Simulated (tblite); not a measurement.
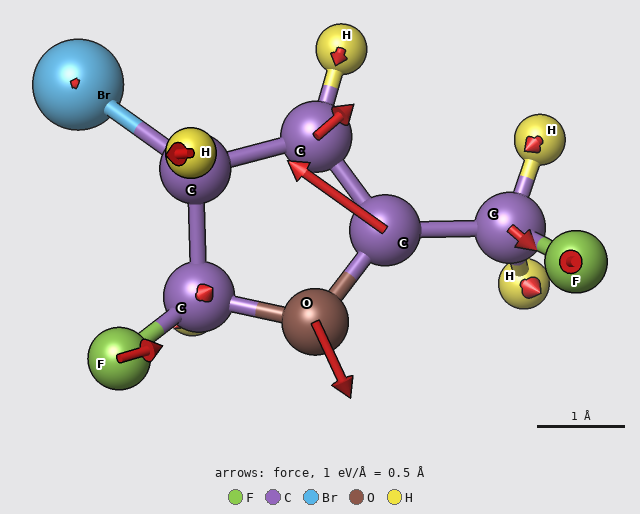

Starting geometry of C5H5BrF2O with the computed forces as red arrows. The picture is a ball-and-stick view, seen at a tilt.

These are results of GFN2-xTB geometry optimisation, gas phase (tblite), not measurements. 

Question: What follows when this structure is relaxed?

Answer: It isn't relaxed: the largest force vector, on a C atom, is 2.82 eV/Å. The final displacements have little in common with the starting forces (cosine between the two patterns 0.22). An F atom moves most after the best rigid fit: 1.57 Å. By element the largest moves are F 1.57 Å, H 1.48 Å, O 1.04 Å, Br 0.50 Å, C 0.50 Å. Some distances before and after: Br–C 1.917 → 1.974 Å, C–H 1.124 → 1.089 Å, C–O 1.423 → 1.389 Å, C–C 1.508 → 1.537 Å. Among the angles between lasting bonds that change: C–C–O 130.3° → 115.4°, C–C–H 105.1° → 115.4°, C–C–C 123.3° → 130.9°. Among other motions, torsion angles change about C–C by about 125°, C–C by about 60°, C–O by about 60°. Over 131 geometry steps the energy falls by 91.8 kJ/mol. The run took 1.6 s on 1 thread of Arm Neoverse N1, on a shared host.
